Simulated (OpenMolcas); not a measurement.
# A workflow on NH (imidogen)

Wanted: a single-point energy (UHF/3-21G), then a single-point energy (CASSCF(2,2)/3-21G), then a single-point energy (CASPT2(2,2)/3-21G), then the energy (SC-NEVPT2(2,2)/3-21G), then the energy (MRCI(2,2)/3-21G) of NH (imidogen). 

The calculation is run with OpenMolcas 26.06.

## Step 1: Starting point

The species is NH (2 atoms), meant as a triplet with charge 0. SMILES: `[NH]`. The bond length is the measured one.

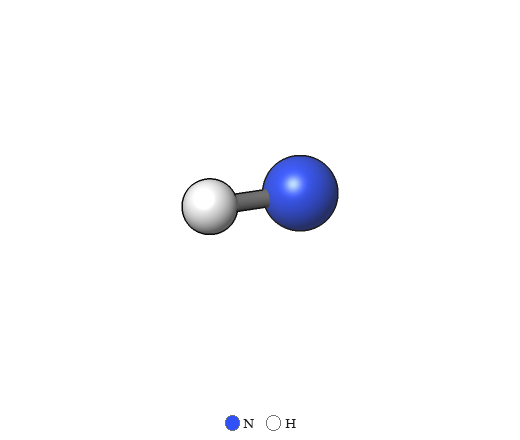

The structure, seen from a chosen angle (nitrogen blue, hydrogen white).

## Step 2: The energy at UHF/3-21G (run 1)

The input, step1.inp:

```
* HN Hartree-Fock

&GATEWAY
 BasLib=$CurrDir
 BasisSet
 N.3-21G....
 N1 0.000000 0.000000 0.000000 angstrom
 End of Basis
 BasisSet
 H.3-21G....
 H2 0.000000 0.000000 1.036210 angstrom
 End of Basis

&SEWARD

&SCF
 UHF
 Spin=3
 Scramble=0.25
 PrOrbitals=1 1
```

The basis set 3-21G is read from a file made from the Basis Set Exchange's data (not shown).

Command:

```sh
$ export MOLCAS_MEM=1860
$ pymolcas step1.inp > step1.log
```

What it wrote:

```text
--- Start Module: gateway ---
[...]
--- Stop Module: gateway /rc=_RC_ALL_IS_WELL_ ---
--- Start Module: seward ---
[...]
      Basis functions           11
--- Stop Module: seward /rc=_RC_ALL_IS_WELL_ ---
--- Start Module: scf ---
[...]
       Convergence after  14 Iterations
[...]
::    Total SCF energy                                -54.6591792402
[...]
      Total spin, S                                     1.0039132367
[...]
      Total electronic charge=    8.000000
      Total            charge=   -0.000000
[...]
      Dipole Moment (debye):
      Origin of the operator (angstrom)=    0.0000    0.0000    0.0696
                   X=  9.6813E-07               Y=  1.7718E-07               Z=  1.7878E+00           Total=  1.7878E+00
      Quadrupole Moment (debye*angstrom):
[...]
--- Stop Module: scf /rc=_RC_ALL_IS_WELL_ ---
[...]
```

Wall time 2 s (1 thread of Intel Xeon Platinum 8488C (Sapphire Rapids), shared host); peak memory 0.37 GiB.

## Step 3: The energy at CASSCF(2,2)/3-21G (run 2)

The input, step2.input:

```
&gateway
 baslib = $CurrDir
 basisset
 N.3-21G....
 N1 0.000000 0.000000 0.000000 angstrom
 End of Basis
 basisset
 H.3-21G....
 H2 0.000000 0.000000 1.036210 angstrom
 End of Basis

&seward

&rasscf
 fileorb = $CurrDir/step1.UnaOrb
 spin = 3
 nactel = 2 0 0
 inactive = 3
 ras2 = 2
 orblisting = Nothing
```

The basis set 3-21G is read from a file made from the Basis Set Exchange's data (not shown).

Command:

```sh
$ export MOLCAS_MEM=1860
$ pymolcas step2.input > step2.log
```

What it wrote:

```text
--- Start Module: gateway ---
[...]
--- Stop Module: gateway /rc=_RC_ALL_IS_WELL_ ---
--- Start Module: seward ---
[...]
      Basis functions           11
--- Stop Module: seward /rc=_RC_ALL_IS_WELL_ ---
--- Start Module: rasscf ---
[...]
      Number of active orbitals                  2
[...]
      Spin quantum number                      1.0
[...]
      Active orbitals                            2
[...]
      Number of CSFs                             1
[...]
      Number of root(s) required                 1
[...]
      Convergence after  6 iterations
[...]
      printout of CI-coefficients larger than  0.05 for root  1
      energy=     -54.654945
      conf/sym  11     Coeff  Weight
             1  uu   1.00000 1.00000
      Natural orbitals and occupation numbers for root  1
      sym 1:   1.000000   1.000000
      ************************************************************************************************************************
      *                                                    Final results                                                     *
[...]
::    RASSCF root number  1 Total energy:    -54.65494469
[...]
      Total electronic charge=    8.000000
      Total            charge=   -0.000000
[...]
      Dipole Moment (debye):
      Origin of the operator (angstrom)=    0.0000    0.0000    0.0696
                   X=  4.0330E-05               Y=  5.6259E-05               Z=  1.7780E+00           Total=  1.7780E+00
      Quadrupole Moment (debye*angstrom):
[...]
--- Stop Module: rasscf /rc=_RC_ALL_IS_WELL_ ---
[...]
```

Wall time 2.1 s (1 thread of Intel Xeon Platinum 8488C (Sapphire Rapids), shared host); peak memory 0.37 GiB.

## Step 4: A single-point energy at CASPT2(2,2)/3-21G (run 3)

The input, step3.inp:

```
>>> EXPORT MOLCAS_PRINT=2

&GATEWAY
  BasLib=$CurrDir
  BasisSet
  N.3-21G....
  N1 0.000000 0.000000 0.000000 angstrom
  End of Basis
  BasisSet
  H.3-21G....
  H2 0.000000 0.000000 1.036210 angstrom
  End of Basis

&SEWARD

&RASSCF
  FileOrb=$CurrDir/step2.RasOrb
  Spin=3
  Nactel=2 0 0
  Inactive=3
  Ras2=2
  OrbListing=Nothing

&CASPT2
  Imaginary=0.1
  Frozen=1
```

The basis set 3-21G is read from a file made from the Basis Set Exchange's data (not shown).

Command:

```sh
$ export MOLCAS_MEM=1860
$ pymolcas step3.inp > step3.log
```

What it wrote:

```text
--- Start Module: gateway ---
[...]
--- Stop Module: gateway /rc=_RC_ALL_IS_WELL_ ---
[...]
      Basis functions           11
[...]
--- Start Module: rasscf ---
[...]
      Number of active orbitals                  2
[...]
      Spin quantum number                      1.0
[...]
      Active orbitals                            2
[...]
      Number of CSFs                             1
[...]
      Number of root(s) required                 1
[...]
      Convergence after  4 iterations
[...]
      printout of CI-coefficients larger than  0.05 for root  1
      energy=     -54.654945
      conf/sym  11     Coeff  Weight
             1  uu   1.00000 1.00000
      Natural orbitals and occupation numbers for root  1
      sym 1:   1.000000   1.000000
      ************************************************************************************************************************
      *                                                    Final results                                                     *
[...]
::    RASSCF root number  1 Total energy:    -54.65494469
[...]
      Total electronic charge=    8.000000
      Total            charge=   -0.000000
[...]
      Dipole Moment (debye):
      Origin of the operator (angstrom)=    0.0000    0.0000    0.0696
                   X=  1.1045E-05               Y=  1.3989E-05               Z=  1.7780E+00           Total=  1.7780E+00
      Quadrupole Moment (debye*angstrom):
[...]
--- Stop Module: rasscf /rc=_RC_ALL_IS_WELL_ ---
--- Start Module: caspt2 ---
[...]
 ###    WARNING: User changed nr of frozen orbitals.                         ###
 ###############################################################################
[...]
      E2 (Variational):          -0.0583412612
      Total energy:             -54.7132859475
[...]
      Reference weight:           0.98251
[...]
::    CASPT2 Root  1     Total energy:    -54.71328595
[...]
--- Stop Module: caspt2 /rc=_RC_ALL_IS_WELL_ ---
[...]
```

It took 2 s on 1 thread of Intel Xeon Platinum 8488C (Sapphire Rapids), shared host; peak memory 0.37 GiB.

## Step 5: The energy at SC-NEVPT2(2,2)/3-21G (run 4)

The input, step4.inp:

```
* HN NEVPT2
&GATEWAY
BasLib
$CurrDir
BasisSet
N.3-21G....
N1 0.000000 0.000000 0.000000 angstrom
End of Basis
BasisSet
H.3-21G....
H2 0.000000 0.000000 1.036210 angstrom
End of Basis
&SEWARD
&RASSCF
FileOrb
$CurrDir/step2.RasOrb
Spin
3
Nactel
2 0 0
Inactive
3
Ras2
2
OrbListing
Nothing
&CASPT2
SC-NEVPT2
Frozen
1
```

The basis set 3-21G is read from a file made from the Basis Set Exchange's data (not shown).

Command:

```sh
$ export MOLCAS_MEM=1860
$ pymolcas step4.inp > step4.log
```

What it wrote:

```text
--- Start Module: gateway ---

                                              &GATEWAY

                       available to each process: 1.9 GB of memory, 1 thread

 Basis Set     1 Label: N.3-21G....
 Basis set is read from library:.
 basistype.tbl is not found

 Basis Set     2 Label: H.3-21G....
 Basis set is read from library:.
 basistype.tbl is not found

++    Symmetry information:
      ---------------------

                    Character Table for C1

                             E
                    a        1  x, y, xy, Rz, z, xz, Ry, yz, Rx, I
--

++    Basis set information:
      ----------------------

      Basis set label: N.3-21G.........

      Electronic valence basis set:
      ------------------
      Associated Effective Charge   7.000000 au
      Associated Actual Charge      7.000000 au
      Nuclear Model: Point charge

      Shell  nPrim  nBasis  Cartesian Spherical Contaminant
         s       6       3        X
         p       3       2        X

      Basis set label: H.3-21G.........

[... 71 lines left out ...]
      Nuclear repulsion energy =    3.57479707
[... 76 lines left out ...]
      Convergence after  4 iterations
[... 10 lines left out ...]
      printout of CI-coefficients larger than  0.05 for root  1
[... 1 line left out ...]
      conf/sym  11     Coeff  Weight
[... 6 lines left out ...]
      *                                                    Final results                                                     *
[... 6 lines left out ...]
      RASSCF energy for state  1                    -54.65494469
[... 12 lines left out ...]
::    RASSCF root number  1 Total energy:    -54.65494469
[... 29 lines left out ...]
      Dipole Moment (debye):
[... 28 lines left out ...]
      Spin density orbitals for root   1 are written to the SPDORB.1 file
[... 56 lines left out ...]
      Imaginary shift                            0.00
[... 11 lines left out ...]
++ NEVPT2 computation for group   1

********************************************************************************
 Multi-State initialization phase begins for group   1
--------------------------------------------------------------------------------
********************************************************************************
 Compute H0 matrices for state    1
--------------------------------------------------------------------------------
--------------------------------------------------------------------------------
 H0 matrices have been computed.

********************************************************************************
  NEVPT2 EQUATION SOLUTION
--------------------------------------------------------------------------------
 ###############################################################################
 ###    Location: AixRd                                                      ###
 ###    File: LUCIEX                                                         ###
 ###    Premature abort while reading buffer from disk                       ###
 ###    End of file reached                                                  ###
 ###############################################################################

--- Stop Module: caspt2 /rc=-6 ---

.########################.
.# Non-zero return code #.
.########################.

    Timing: Wall=1.79 User=1.25 System=0.47
```

Wall time 2.2 s (1 thread of Intel Xeon Platinum 8488C (Sapphire Rapids), shared host); peak memory 0.37 GiB.

The job broke off with an error.

## Step 6: The energy at MRCI(2,2)/3-21G (run 5)

The input, step5.inp:

```
* HN MRCI
&GATEWAY
BasLib=$CurrDir
BasisSet
N.3-21G....
N1 0.000000 0.000000 0.000000 angstrom
End of Basis
BasisSet
H.3-21G....
H2 0.000000 0.000000 1.036210 angstrom
End of Basis
&SEWARD
&RASSCF
FileOrb=$CurrDir/step2.RasOrb
Spin=3
Nactel=2 0 0
Inactive=3
Ras2=2
OrbListing=Nothing
&MOTRA
LumOrb
Frozen=1
&GUGA
Electrons=6
Spin=3
Inactive=2
Active=2
CIAll=1
&MRCI
SDCI
```

The basis set 3-21G is read from a file made from the Basis Set Exchange's data (not shown).

Command:

```sh
$ export MOLCAS_MEM=1860
$ pymolcas step5.inp > step5.log
```

What it wrote:

```text
--- Start Module: gateway ---
[...]
--- Stop Module: gateway /rc=_RC_ALL_IS_WELL_ ---
[...]
      Basis functions           11
[...]
      Number of active orbitals                  2
[...]
      Spin quantum number                      1.0
[...]
      Active orbitals                            2
[...]
      Number of CSFs                             1
[...]
      Number of root(s) required                 1
[...]
      Convergence after  4 iterations
[...]
      printout of CI-coefficients larger than  0.05 for root  1
      energy=     -54.654945
      conf/sym  11     Coeff  Weight
             1  uu   1.00000 1.00000
      Natural orbitals and occupation numbers for root  1
      sym 1:   1.000000   1.000000
      ************************************************************************************************************************
      *                                                    Final results                                                     *
[...]
::    RASSCF root number  1 Total energy:    -54.65494469
[...]
      Dipole Moment (debye):
      Origin of the operator (angstrom)=    0.0000    0.0000    0.0696
                   X=  1.1045E-05               Y=  1.3989E-05               Z=  1.7780E+00           Total=  1.7780E+00
      Quadrupole Moment (debye*angstrom):
[...]
      *** WARNING: Default frozen orbitals is overwritten by user input.
      *** Default values:   1
[...]
--- Start Module: guga ---
[...]
--- Stop Module: guga /rc=_RC_ALL_IS_WELL_ ---
--- Start Module: mrci ---
[...]
       (But an ACPF correction will be computed)
       USE THE DEFAULT ACPF G-VALUE GFAC=  0.33333333333333331
[...]
                      CI ENERGY:   -54.72328310
[...]
                ACPF CORRECTION:    -0.00125894
[...]
      Total electronic charge=    8.000000
      Total            charge=    0.000000
[...]
     ACPF CORRECTION:     -0.00125894
[...]
  CI State   1     Total energy:    -54.72328310     QDav:     -0.00190597     QACPF:     -0.00125894
[...]
--- Stop Module: mrci /rc=_RC_ALL_IS_WELL_ ---
[...]
```

It took 2.2 s on 1 thread of Intel Xeon Platinum 8488C (Sapphire Rapids), shared host; peak memory 0.37 GiB.

## Step 7: What came out

| quantity | value |
| --- | --- |
| run 1, UHF/3-21G: total energy | -54.65918 Eh |
| run 1, UHF/3-21G: dipole moment | 1.79 D |
| run 1, UHF/3-21G: HOMO energy (highest over α and β) | -12.94 eV |
| run 1, UHF/3-21G: LUMO energy (lowest over α and β) | 5.13 eV |
| run 1, UHF/3-21G: ⟨S²⟩ | 2.012 |
| run 2, CASSCF(2,2)/3-21G: total energy | -54.65494 Eh |
| run 2, CASSCF(2,2)/3-21G: dipole moment (CASSCF density) | 1.78 D |
| run 3, CASPT2(2,2)/3-21G: total energy | -54.71329 Eh |
| run 3, CASPT2(2,2)/3-21G: dipole moment (CASSCF density) | 1.78 D |
| run 5, MRCI(2,2)/3-21G: total energy | -54.72328 Eh |
| run 5, MRCI(2,2)/3-21G: dipole moment (CASSCF density) | 1.78 D |
| run 4, SC-NEVPT2(2,2)/3-21G | no result (crashed) |

**Reading.** 1 of the 5 runs did not end normally.
